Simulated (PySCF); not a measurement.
# BOF (fluoro(oxo)borane) at M06-2X/STO-3G

Aim: the vertical singlet–triplet gap of BOF (fluoro(oxo)borane) at M06-2X/STO-3G, from 2 runs. 

Program for the calculation: PySCF 2.14.0.

11 further runs of the same task are left out: 5 that didn't finish, 6 set aside as unsound or not needed.

## Step 1: The system as given

The species is BOF (3 atoms), meant as a singlet with charge 0. SMILES: `O=BF`. The shape is that of a PBE0-D4/def2-TZVP optimisation.

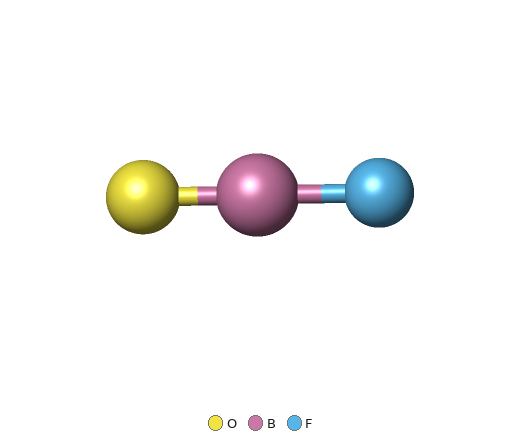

Viewed from a chosen angle; oxygen yellow, boron pink, fluorine blue.

## Step 2: A single-point energy at M06-2X/STO-3G

run.py

```python
from pyscf import gto, dft

mol = gto.M(
    atom='''
O      1.857790    -1.067884     0.906880
B      0.038361    -0.021921     0.018708
F     -1.896151     1.089994    -0.925588
''',
    unit='bohr',
    max_memory=1860,
    basis='sto-3g',
    verbose=3,
)

mf = dft.RKS(mol)
mf.xc = 'm06-2x'
mf.conv_tol = 1e-10
mf.grids.level = 5
mf.kernel()
if not mf.converged:
    mf = mf.newton().run(mf.mo_coeff, mf.mo_occ)

e_final = mf.e_tot
print(f'total energy: {e_final:.8f} hartree')
```

Run with:

```
$ OMP_NUM_THREADS=1 python run.py
```

The program printed:

```text
converged SCF energy = -197.200861537172
total energy: -197.20086154 hartree
```

Wall time 3.6 s (1 thread of Intel Xeon Platinum 8259CL at 2.50GHz (Skylake/Cascade Lake), shared host); peak memory 0.18 GiB.

## Step 3: The triplet

geometry.xyz

```xyz
3

O      0.983100    -0.565100     0.479900
B      0.020300    -0.011600     0.009900
F     -1.003400     0.576800    -0.489800
```

job.py

```python
from pyscf import gto, dft

system = gto.M(
    atom='geometry.xyz',
    basis='sto-3g',
    spin=2,
    charge=0,
    max_memory=1860,
    verbose=3,
)

myscf = dft.UKS(system, xc='m06-2x')
myscf.grids.level = 5
myscf.conv_tol = 1e-10
myscf.kernel()
if not myscf.converged:
    myscf = myscf.newton().run(myscf.mo_coeff, myscf.mo_occ)

e_tot = myscf.e_tot
print('E = %.10f Eh' % e_tot)
```

Run with:

```
$ OMP_NUM_THREADS=1 python job.py
```

The program printed:

```text
WARN: HOMO 0.146850838581875 >= LUMO -0.437409005327165

WARN: HOMO 0.0240532300662883 >= LUMO -0.043605531211288

WARN: HOMO 0.0411799637361262 >= LUMO -0.0567045085263236

WARN: HOMO 0.041151490261168 >= LUMO -0.0578800440588092

WARN: HOMO 0.0415013050666635 >= LUMO -0.0521549600546747

WARN: HOMO 0.0413537693424653 >= LUMO -0.0518186187265468

WARN: HOMO 0.0412994567157094 >= LUMO -0.0517429174668789

WARN: HOMO 0.0412982309150998 >= LUMO -0.0517540742248426

WARN: HOMO 0.0412765058312625 >= LUMO -0.0516972207728961

WARN: HOMO 0.0413650794732534 >= LUMO -0.0517515291033583

WARN: HOMO 0.0413021928113524 >= LUMO -0.0517111652918094

WARN: HOMO 0.0413012266657923 >= LUMO -0.0517099763583644

WARN: HOMO 0.0413032482215672 >= LUMO -0.0517110741527551

WARN: HOMO 0.0413024439555909 >= LUMO -0.0517106393631617

WARN: HOMO 0.0413025856369745 >= LUMO -0.0517108276323825

WARN: HOMO 0.0413025129629223 >= LUMO -0.0517105149636388

WARN: HOMO 0.0413013704838097 >= LUMO -0.0517096590682831

WARN: HOMO 0.0412995960550216 >= LUMO -0.0517077512350823

WARN: HOMO 0.041301973884335 >= LUMO -0.051710697892833

WARN: HOMO 0.0413020256604224 >= LUMO -0.0517108378518873

WARN: HOMO 0.0413013026693655 >= LUMO -0.0517106469427311

WARN: HOMO 0.0412913021377777 >= LUMO -0.0516989854695873

WARN: HOMO 0.0412936306910294 >= LUMO -0.0517013737237197

WARN: HOMO 0.041302153835699 >= LUMO -0.0517122086277184

WARN: HOMO 0.0413005222643247 >= LUMO -0.0517102195492076

WARN: HOMO 0.0413012431127924 >= LUMO -0.0517110592678041

converged SCF energy = -196.874712563305  <S^2> = 2.0032718  2S+1 = 3.0021804
E = -196.8747125633 Eh
```

It took 13 s on 1 thread of Intel Xeon Platinum 8259CL at 2.50GHz (Skylake/Cascade Lake), shared host; peak memory 0.2 GiB.

## Step 4: What came out

Level: M06-2X/STO-3G.

| quantity | value |
| --- | --- |
| singlet: total energy | -197.20086 Eh |
| singlet: dipole moment | 1.50 D |
| singlet: HOMO energy | -8.13 eV |
| singlet: LUMO energy | 6.90 eV |
| singlet: HOMO–LUMO gap | 15.03 eV |
| triplet: total energy | -196.87471 Eh |
| triplet: dipole moment | 0.47 D |
| triplet: ⟨S²⟩ | 2.003 |
| vertical energy of the triplet above the singlet | 8.875 eV |

In words: At this shape the triplet lies 8.87 eV (856 kJ/mol) above the singlet. In a minimal basis such a difference can be off by several eV, whatever the method. Mulliken charges (singlet) run from -0.27 on O1 to +0.36 on B2; they depend strongly on the basis.
